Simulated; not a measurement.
**BNH2Cl2: molecular dynamics (part 1 of 4)**

The run: molecular dynamics of BNH2Cl2. Method and program: RKS BLYP-D4/def2-mTZVP.

It belongs to a series of runs on one base structure; here: dynamics from the start. Figures and captions count atoms from 1; the log counts them from 0 in places.

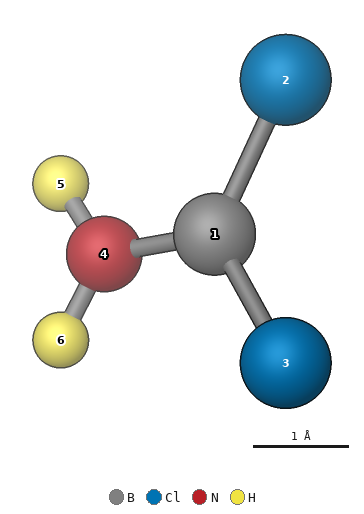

Figure 1. The input geometry (ball-and-stick view, seen at a tilt; atoms are numbered from 1 in the order of the input).

### Input
```yaml
crystal:
  periodic: [false, false, false]
  atoms:
    - { symbol: B, position_ang: [-0.052566, 5.7e-05, -0.030342] }
    - { symbol: Cl, position_ang: [-0.020627, -0.404437, 1.713502] }
    - { symbol: Cl, position_ang: [1.473634, 0.404451, -0.874619] }
    - { symbol: "N", position_ang: [-1.260575, -1.2e-05, -0.727808] }
    - { symbol: H, position_ang: [-2.149491, -0.224089, -0.28838] }
    - { symbol: H, position_ang: [-1.324475, 0.22403, -1.717354] }
basis:
  gaussian: { orbitals: def2-mTZVP }
hamiltonian:
  xc: blyp
  dispersion: d4
md:
  timestep: 1.0
  n_steps: 166
  ensemble: nvt_nose_hoover
  temperature: 300.0
  initial_velocities: maxwell_boltzmann
  seed: 700199
  masses: [{ species: H, mass: 3.016 }]
```

Machine: 2 threads of Intel Xeon (Granite Rapids), 32 GiB of memory available, shared host.

Command:
```bash
dft run input.yaml --threads 2 --pin off --max-ram 3072MiB --backend cpu --events-out ev --progress --plain --runs-dir out
```

### Log
```
Engine: dft, x86_64-unknown-linux-gnu
Functional definition: BLYP
  parameter beta = 0.0042
  parameter a = 0.04918
  parameter b = 0.132
  parameter c = 0.2533
  parameter d = 0.349
  exchange = b88_x(beta = beta)
  correlation = lyp_c(a = a, b = b, c = c, d = d)
858 factors; their error is unknown
mean field evaluation 1: about -27238.0474 eV, gradient 7.3e1 eV
mean field evaluation 2: about -27205.1147 eV, gradient 1.2e2 eV
mean field evaluation 4: about -27247.7910 eV, gradient 9.3e0 eV
mean field evaluation 8: about -27248.0037 eV, gradient 1.5e-1 eV
mean field evaluation 16: about -27247.9848 eV, gradient 1.4e-5 eV
mean field -27247.98479469 eV, -1001.3449718576 hartree, gradient 1.4e-5 eV, S^2 0.000000; 0 other end points of the search recorded, 0 dependent functions left out
the calculation of the forces begins
reference -27247.98511296 eV, -1001.3449835536 hartree; 24, 24 occupied and 64, 64 virtual orbitals, 858 factors
md step     0: t =     0.00 fs  T =   300.0 K  F+E_penalty+E_count = -27248.29242830 eV  E_kin = 0.155112 eV  conserved = -27248.13731630 eV  (27 SCF iters)
these checks for a lower state are left out or cut short: starts, cluster_reference, orbital_swaps, neighbouring_geometries, increment
858 factors; their error is unknown
mean field -27247.97939647 eV, -1001.3447734764 hartree, gradient 1.4e-5 eV, S^2 0.000000; 0 other end points of the search recorded, 0 dependent functions left out
the calculation of the forces begins
reference -27247.97971466 eV, -1001.3447851696 hartree; 24, 24 occupied and 64, 64 virtual orbitals, 858 factors
md step     1: t =     1.00 fs  T =   289.8 K  F+E_penalty+E_count = -27248.28693323 eV  E_kin = 0.149859 eV  conserved = -27248.13707472 eV  (28 SCF iters, 3 dispersion substeps)
[... from here on the SCF iterations and repeated set-up lines of each step are left out, up to the last step ...]
md step     2: t =     2.00 fs  T =   264.1 K  F+E_penalty+E_count = -27248.27322390 eV  E_kin = 0.136568 eV  conserved = -27248.13665742 eV  (29 SCF iters, 3 dispersion substeps)
md step     3: t =     3.00 fs  T =   234.6 K  F+E_penalty+E_count = -27248.25758916 eV  E_kin = 0.121295 eV  conserved = -27248.13630002 eV  (29 SCF iters, 3 dispersion substeps)
md step     4: t =     4.00 fs  T =   211.7 K  F+E_penalty+E_count = -27248.24556723 eV  E_kin = 0.109432 eV  conserved = -27248.13614955 eV  (30 SCF iters, 3 dispersion substeps)
md step     5: t =     5.00 fs  T =   199.8 K  F+E_penalty+E_count = -27248.23954068 eV  E_kin = 0.103326 eV  conserved = -27248.13624320 eV  (30 SCF iters, 3 dispersion substeps)
md step     6: t =     6.00 fs  T =   196.5 K  F+E_penalty+E_count = -27248.23808207 eV  E_kin = 0.101610 eV  conserved = -27248.13652143 eV  (29 SCF iters, 3 dispersion substeps)
md step     7: t =     7.00 fs  T =   193.7 K  F+E_penalty+E_count = -27248.23692202 eV  E_kin = 0.100160 eV  conserved = -27248.13683823 eV  (29 SCF iters, 3 dispersion substeps)
md step     8: t =     8.00 fs  T =   182.7 K  F+E_penalty+E_count = -27248.23131865 eV  E_kin = 0.094439 eV  conserved = -27248.13698935 eV  (30 SCF iters, 3 dispersion substeps)
md step     9: t =     9.00 fs  T =   159.7 K  F+E_penalty+E_count = -27248.21923288 eV  E_kin = 0.082566 eV  conserved = -27248.13681358 eV  (29 SCF iters, 3 dispersion substeps)
md step    10: t =    10.00 fs  T =   130.5 K  F+E_penalty+E_count = -27248.20363216 eV  E_kin = 0.067453 eV  conserved = -27248.13636405 eV  (29 SCF iters, 3 dispersion substeps)
md step    11: t =    11.00 fs  T =   107.7 K  F+E_penalty+E_count = -27248.19145141 eV  E_kin = 0.055704 eV  conserved = -27248.13597091 eV  (30 SCF iters, 3 dispersion substeps)
md step    12: t =    12.00 fs  T =   102.2 K  F+E_penalty+E_count = -27248.18858979 eV  E_kin = 0.052866 eV  conserved = -27248.13598840 eV  (29 SCF iters, 3 dispersion substeps)
md step    13: t =    13.00 fs  T =   113.5 K  F+E_penalty+E_count = -27248.19476684 eV  E_kin = 0.058665 eV  conserved = -27248.13641628 eV  (30 SCF iters, 3 dispersion substeps)
md step    14: t =    14.00 fs  T =   129.6 K  F+E_penalty+E_count = -27248.20354434 eV  E_kin = 0.067032 eV  conserved = -27248.13688998 eV  (29 SCF iters, 3 dispersion substeps)
md step    15: t =    15.00 fs  T =   137.4 K  F+E_penalty+E_count = -27248.20762564 eV  E_kin = 0.071017 eV  conserved = -27248.13706421 eV  (29 SCF iters, 3 dispersion substeps)
md step    16: t =    16.00 fs  T =   131.0 K  F+E_penalty+E_count = -27248.20405860 eV  E_kin = 0.067710 eV  conserved = -27248.13688984 eV  (29 SCF iters, 3 dispersion substeps)
md step    17: t =    17.00 fs  T =   114.7 K  F+E_penalty+E_count = -27248.19521106 eV  E_kin = 0.059289 eV  conserved = -27248.13654997 eV  (30 SCF iters, 3 dispersion substeps)
md step    18: t =    18.00 fs  T =    97.9 K  F+E_penalty+E_count = -27248.18616249 eV  E_kin = 0.050611 eV  conserved = -27248.13626064 eV  (27 SCF iters, 3 dispersion substeps)
md step    19: t =    19.00 fs  T =    89.0 K  F+E_penalty+E_count = -27248.18137674 eV  E_kin = 0.046013 eV  conserved = -27248.13615057 eV  (29 SCF iters, 3 dispersion substeps)
md step    20: t =    20.00 fs  T =    91.3 K  F+E_penalty+E_count = -27248.18259538 eV  E_kin = 0.047218 eV  conserved = -27248.13624637 eV  (30 SCF iters, 3 dispersion substeps)
md step    21: t =    21.00 fs  T =   102.1 K  F+E_penalty+E_count = -27248.18834427 eV  E_kin = 0.052812 eV  conserved = -27248.13649620 eV  (29 SCF iters, 3 dispersion substeps)
md step    22: t =    22.00 fs  T =   114.2 K  F+E_penalty+E_count = -27248.19476928 eV  E_kin = 0.059065 eV  conserved = -27248.13678301 eV  (29 SCF iters, 3 dispersion substeps)
md step    23: t =    23.00 fs  T =   119.6 K  F+E_penalty+E_count = -27248.19755412 eV  E_kin = 0.061825 eV  conserved = -27248.13693894 eV  (30 SCF iters, 3 dispersion substeps)
md step    24: t =    24.00 fs  T =   114.3 K  F+E_penalty+E_count = -27248.19454865 eV  E_kin = 0.059078 eV  conserved = -27248.13681885 eV  (28 SCF iters, 3 dispersion substeps)
md step    25: t =    25.00 fs  T =   102.3 K  F+E_penalty+E_count = -27248.18786243 eV  E_kin = 0.052901 eV  conserved = -27248.13644564 eV  (28 SCF iters, 3 dispersion substeps)
md step    26: t =    26.00 fs  T =    94.4 K  F+E_penalty+E_count = -27248.18329479 eV  E_kin = 0.048819 eV  conserved = -27248.13608931 eV  (29 SCF iters, 3 dispersion substeps)
md step    27: t =    27.00 fs  T =   100.3 K  F+E_penalty+E_count = -27248.18620518 eV  E_kin = 0.051880 eV  conserved = -27248.13607510 eV  (29 SCF iters, 3 dispersion substeps)
md step    28: t =    28.00 fs  T =   120.4 K  F+E_penalty+E_count = -27248.19679284 eV  E_kin = 0.062273 eV  conserved = -27248.13643259 eV  (29 SCF iters, 3 dispersion substeps)
md step    29: t =    29.00 fs  T =   145.0 K  F+E_penalty+E_count = -27248.20971176 eV  E_kin = 0.074986 eV  conserved = -27248.13684244 eV  (29 SCF iters, 3 dispersion substeps)
md step    30: t =    30.00 fs  T =   162.6 K  F+E_penalty+E_count = -27248.21869973 eV  E_kin = 0.084075 eV  conserved = -27248.13698614 eV  (29 SCF iters, 3 dispersion substeps)
md step    31: t =    31.00 fs  T =   168.5 K  F+E_penalty+E_count = -27248.22131313 eV  E_kin = 0.087109 eV  conserved = -27248.13683844 eV  (30 SCF iters, 3 dispersion substeps)
md step    32: t =    32.00 fs  T =   166.0 K  F+E_penalty+E_count = -27248.21951039 eV  E_kin = 0.085833 eV  conserved = -27248.13659543 eV  (30 SCF iters, 3 dispersion substeps)
md step    33: t =    33.00 fs  T =   161.8 K  F+E_penalty+E_count = -27248.21688080 eV  E_kin = 0.083649 eV  conserved = -27248.13643690 eV  (30 SCF iters, 3 dispersion substeps)
md step    34: t =    34.00 fs  T =   160.5 K  F+E_penalty+E_count = -27248.21588579 eV  E_kin = 0.082968 eV  conserved = -27248.13641255 eV  (30 SCF iters, 3 dispersion substeps)
md step    35: t =    35.00 fs  T =   162.9 K  F+E_penalty+E_count = -27248.21693353 eV  E_kin = 0.084240 eV  conserved = -27248.13648825 eV  (30 SCF iters, 3 dispersion substeps)
md step    36: t =    36.00 fs  T =   166.9 K  F+E_penalty+E_count = -27248.21879408 eV  E_kin = 0.086285 eV  conserved = -27248.13661892 eV  (30 SCF iters, 3 dispersion substeps)
md step    37: t =    37.00 fs  T =   168.3 K  F+E_penalty+E_count = -27248.21933649 eV  E_kin = 0.087017 eV  conserved = -27248.13675787 eV  (29 SCF iters, 3 dispersion substeps)
md step    38: t =    38.00 fs  T =   163.1 K  F+E_penalty+E_count = -27248.21636847 eV  E_kin = 0.084308 eV  conserved = -27248.13683173 eV  (29 SCF iters, 3 dispersion substeps)
md step    39: t =    39.00 fs  T =   149.3 K  F+E_penalty+E_count = -27248.20883306 eV  E_kin = 0.077172 eV  conserved = -27248.13675552 eV  (29 SCF iters, 3 dispersion substeps)
md step    40: t =    40.00 fs  T =   129.4 K  F+E_penalty+E_count = -27248.19804617 eV  E_kin = 0.066919 eV  conserved = -27248.13651766 eV  (29 SCF iters, 3 dispersion substeps)
md step    41: t =    41.00 fs  T =   110.5 K  F+E_penalty+E_count = -27248.18772741 eV  E_kin = 0.057126 eV  conserved = -27248.13625537 eV  (29 SCF iters, 3 dispersion substeps)
md step    42: t =    42.00 fs  T =    99.8 K  F+E_penalty+E_count = -27248.18186194 eV  E_kin = 0.051577 eV  conserved = -27248.13617671 eV  (30 SCF iters, 3 dispersion substeps)
md step    43: t =    43.00 fs  T =    99.5 K  F+E_penalty+E_count = -27248.18166190 eV  E_kin = 0.051446 eV  conserved = -27248.13634105 eV  (29 SCF iters, 3 dispersion substeps)
md step    44: t =    44.00 fs  T =   105.5 K  F+E_penalty+E_count = -27248.18473754 eV  E_kin = 0.054542 eV  conserved = -27248.13656884 eV  (29 SCF iters, 3 dispersion substeps)
md step    45: t =    45.00 fs  T =   111.5 K  F+E_penalty+E_count = -27248.18767247 eV  E_kin = 0.057675 eV  conserved = -27248.13664208 eV  (28 SCF iters, 3 dispersion substeps)
md step    46: t =    46.00 fs  T =   115.2 K  F+E_penalty+E_count = -27248.18919116 eV  E_kin = 0.059587 eV  conserved = -27248.13654053 eV  (30 SCF iters, 3 dispersion substeps)
md step    47: t =    47.00 fs  T =   118.8 K  F+E_penalty+E_count = -27248.19057627 eV  E_kin = 0.061407 eV  conserved = -27248.13641468 eV  (30 SCF iters, 3 dispersion substeps)
md step    48: t =    48.00 fs  T =   125.3 K  F+E_penalty+E_count = -27248.19359354 eV  E_kin = 0.064789 eV  conserved = -27248.13638254 eV  (30 SCF iters, 3 dispersion substeps)
md step    49: t =    49.00 fs  T =   135.8 K  F+E_penalty+E_count = -27248.19872681 eV  E_kin = 0.070235 eV  conserved = -27248.13643346 eV  (30 SCF iters, 3 dispersion substeps)
md step    50: t =    50.00 fs  T =   149.0 K  F+E_penalty+E_count = -27248.20520036 eV  E_kin = 0.077046 eV  conserved = -27248.13650312 eV  (29 SCF iters, 3 dispersion substeps)
md step    51: t =    51.00 fs  T =   162.7 K  F+E_penalty+E_count = -27248.21186084 eV  E_kin = 0.084100 eV  conserved = -27248.13656472 eV  (29 SCF iters, 3 dispersion substeps)
md step    52: t =    52.00 fs  T =   174.7 K  F+E_penalty+E_count = -27248.21763987 eV  E_kin = 0.090323 eV  conserved = -27248.13662381 eV  (30 SCF iters, 3 dispersion substeps)
md step    53: t =    53.00 fs  T =   183.3 K  F+E_penalty+E_count = -27248.22157924 eV  E_kin = 0.094766 eV  conserved = -27248.13666340 eV  (29 SCF iters, 3 dispersion substeps)
md step    54: t =    54.00 fs  T =   187.4 K  F+E_penalty+E_count = -27248.22312884 eV  E_kin = 0.096918 eV  conserved = -27248.13663341 eV  (30 SCF iters, 3 dispersion substeps)
md step    55: t =    55.00 fs  T =   188.2 K  F+E_penalty+E_count = -27248.22282773 eV  E_kin = 0.097323 eV  conserved = -27248.13651774 eV  (30 SCF iters, 3 dispersion substeps)
md step    56: t =    56.00 fs  T =   188.8 K  F+E_penalty+E_count = -27248.22241869 eV  E_kin = 0.097629 eV  conserved = -27248.13640425 eV  (30 SCF iters, 3 dispersion substeps)
md step    57: t =    57.00 fs  T =   192.1 K  F+E_penalty+E_count = -27248.22349857 eV  E_kin = 0.099303 eV  conserved = -27248.13642790 eV  (29 SCF iters, 3 dispersion substeps)
md step    58: t =    58.00 fs  T =   197.1 K  F+E_penalty+E_count = -27248.22563161 eV  E_kin = 0.101913 eV  conserved = -27248.13659154 eV  (29 SCF iters, 3 dispersion substeps)
md step    59: t =    59.00 fs  T =   199.7 K  F+E_penalty+E_count = -27248.22641849 eV  E_kin = 0.103252 eV  conserved = -27248.13670308 eV  (28 SCF iters, 3 dispersion substeps)
md step    60: t =    60.00 fs  T =   197.1 K  F+E_penalty+E_count = -27248.22426701 eV  E_kin = 0.101889 eV  conserved = -27248.13658687 eV  (29 SCF iters, 3 dispersion substeps)
md step    61: t =    61.00 fs  T =   192.3 K  F+E_penalty+E_count = -27248.22085377 eV  E_kin = 0.099408 eV  conserved = -27248.13632435 eV  (29 SCF iters, 3 dispersion substeps)
md step    62: t =    62.00 fs  T =   192.1 K  F+E_penalty+E_count = -27248.21994743 eV  E_kin = 0.099319 eV  conserved = -27248.13617790 eV  (29 SCF iters, 3 dispersion substeps)
md step    63: t =    63.00 fs  T =   200.4 K  F+E_penalty+E_count = -27248.22366269 eV  E_kin = 0.103625 eV  conserved = -27248.13628273 eV  (28 SCF iters, 3 dispersion substeps)
md step    64: t =    64.00 fs  T =   214.5 K  F+E_penalty+E_count = -27248.23044664 eV  E_kin = 0.110920 eV  conserved = -27248.13651719 eV  (29 SCF iters, 3 dispersion substeps)
md step    65: t =    65.00 fs  T =   227.9 K  F+E_penalty+E_count = -27248.23672283 eV  E_kin = 0.117840 eV  conserved = -27248.13667762 eV  (30 SCF iters, 3 dispersion substeps)
md step    66: t =    66.00 fs  T =   235.6 K  F+E_penalty+E_count = -27248.23986949 eV  E_kin = 0.121837 eV  conserved = -27248.13667894 eV  (29 SCF iters, 3 dispersion substeps)
md step    67: t =    67.00 fs  T =   237.1 K  F+E_penalty+E_count = -27248.23963289 eV  E_kin = 0.122587 eV  conserved = -27248.13656906 eV  (29 SCF iters, 3 dispersion substeps)
md step    68: t =    68.00 fs  T =   235.0 K  F+E_penalty+E_count = -27248.23755408 eV  E_kin = 0.121527 eV  conserved = -27248.13643518 eV  (29 SCF iters, 3 dispersion substeps)
md step    69: t =    69.00 fs  T =   233.3 K  F+E_penalty+E_count = -27248.23566540 eV  E_kin = 0.120619 eV  conserved = -27248.13634099 eV  (28 SCF iters, 3 dispersion substeps)
md step    70: t =    70.00 fs  T =   234.6 K  F+E_penalty+E_count = -27248.23542068 eV  E_kin = 0.121279 eV  conserved = -27248.13633086 eV  (29 SCF iters, 3 dispersion substeps)
md step    71: t =    71.00 fs  T =   239.0 K  F+E_penalty+E_count = -27248.23691608 eV  E_kin = 0.123575 eV  conserved = -27248.13644372 eV  (29 SCF iters, 3 dispersion substeps)
md step    72: t =    72.00 fs  T =   243.1 K  F+E_penalty+E_count = -27248.23831424 eV  E_kin = 0.125684 eV  conserved = -27248.13667213 eV  (29 SCF iters, 3 dispersion substeps)
md step    73: t =    73.00 fs  T =   240.2 K  F+E_penalty+E_count = -27248.23609966 eV  E_kin = 0.124200 eV  conserved = -27248.13689127 eV  (29 SCF iters, 3 dispersion substeps)
md step    74: t =    74.00 fs  T =   224.6 K  F+E_penalty+E_count = -27248.22708342 eV  E_kin = 0.116110 eV  conserved = -27248.13688697 eV  (29 SCF iters, 3 dispersion substeps)
md step    75: t =    75.00 fs  T =   196.8 K  F+E_penalty+E_count = -27248.21156116 eV  E_kin = 0.101764 eV  conserved = -27248.13655488 eV  (29 SCF iters, 3 dispersion substeps)
md step    76: t =    76.00 fs  T =   166.5 K  F+E_penalty+E_count = -27248.19467550 eV  E_kin = 0.086077 eV  conserved = -27248.13609308 eV  (30 SCF iters, 3 dispersion substeps)
md step    77: t =    77.00 fs  T =   146.3 K  F+E_penalty+E_count = -27248.18337449 eV  E_kin = 0.075633 eV  conserved = -27248.13587937 eV  (29 SCF iters, 3 dispersion substeps)
md step    78: t =    78.00 fs  T =   142.2 K  F+E_penalty+E_count = -27248.18088542 eV  E_kin = 0.073548 eV  conserved = -27248.13607876 eV  (30 SCF iters, 3 dispersion substeps)
md step    79: t =    79.00 fs  T =   149.2 K  F+E_penalty+E_count = -27248.18425991 eV  E_kin = 0.077148 eV  conserved = -27248.13647308 eV  (29 SCF iters, 3 dispersion substeps)
md step    80: t =    80.00 fs  T =   156.1 K  F+E_penalty+E_count = -27248.18743692 eV  E_kin = 0.080728 eV  conserved = -27248.13672894 eV  (29 SCF iters, 3 dispersion substeps)
md step    81: t =    81.00 fs  T =   155.1 K  F+E_penalty+E_count = -27248.18618876 eV  E_kin = 0.080181 eV  conserved = -27248.13670953 eV  (29 SCF iters, 3 dispersion substeps)
md step    82: t =    82.00 fs  T =   145.6 K  F+E_penalty+E_count = -27248.18041624 eV  E_kin = 0.075288 eV  conserved = -27248.13649820 eV  (30 SCF iters, 3 dispersion substeps)
md step    83: t =    83.00 fs  T =   133.2 K  F+E_penalty+E_count = -27248.17313387 eV  E_kin = 0.068886 eV  conserved = -27248.13624746 eV  (30 SCF iters, 3 dispersion substeps)
md step    84: t =    84.00 fs  T =   125.1 K  F+E_penalty+E_count = -27248.16818470 eV  E_kin = 0.064705 eV  conserved = -27248.13607097 eV  (30 SCF iters, 3 dispersion substeps)
md step    85: t =    85.00 fs  T =   126.7 K  F+E_penalty+E_count = -27248.16835552 eV  E_kin = 0.065499 eV  conserved = -27248.13603423 eV  (30 SCF iters, 3 dispersion substeps)
md step    86: t =    86.00 fs  T =   138.9 K  F+E_penalty+E_count = -27248.17420747 eV  E_kin = 0.071838 eV  conserved = -27248.13617496 eV  (29 SCF iters, 3 dispersion substeps)
md step    87: t =    87.00 fs  T =   157.6 K  F+E_penalty+E_count = -27248.18345215 eV  E_kin = 0.081488 eV  conserved = -27248.13648119 eV  (30 SCF iters, 3 dispersion substeps)
md step    88: t =    88.00 fs  T =   173.6 K  F+E_penalty+E_count = -27248.19124504 eV  E_kin = 0.089737 eV  conserved = -27248.13682860 eV  (30 SCF iters, 3 dispersion substeps)
md step    89: t =    89.00 fs  T =   176.9 K  F+E_penalty+E_count = -27248.19223566 eV  E_kin = 0.091440 eV  conserved = -27248.13697705 eV  (29 SCF iters, 3 dispersion substeps)
md step    90: t =    90.00 fs  T =   163.5 K  F+E_penalty+E_count = -27248.18423850 eV  E_kin = 0.084534 eV  conserved = -27248.13672993 eV  (29 SCF iters, 3 dispersion substeps)
md step    91: t =    91.00 fs  T =   140.5 K  F+E_penalty+E_count = -27248.17104157 eV  E_kin = 0.072647 eV  conserved = -27248.13618347 eV  (29 SCF iters, 3 dispersion substeps)
```

Time and hardware: the BLYP-D4/def2-mTZVP dynamics run behind this (6 atoms in its input) needed 1.7 min of wall time on 2 threads of Intel Xeon 6975P-C (Granite Rapids). The machine was shared with other jobs. The program was a development build.
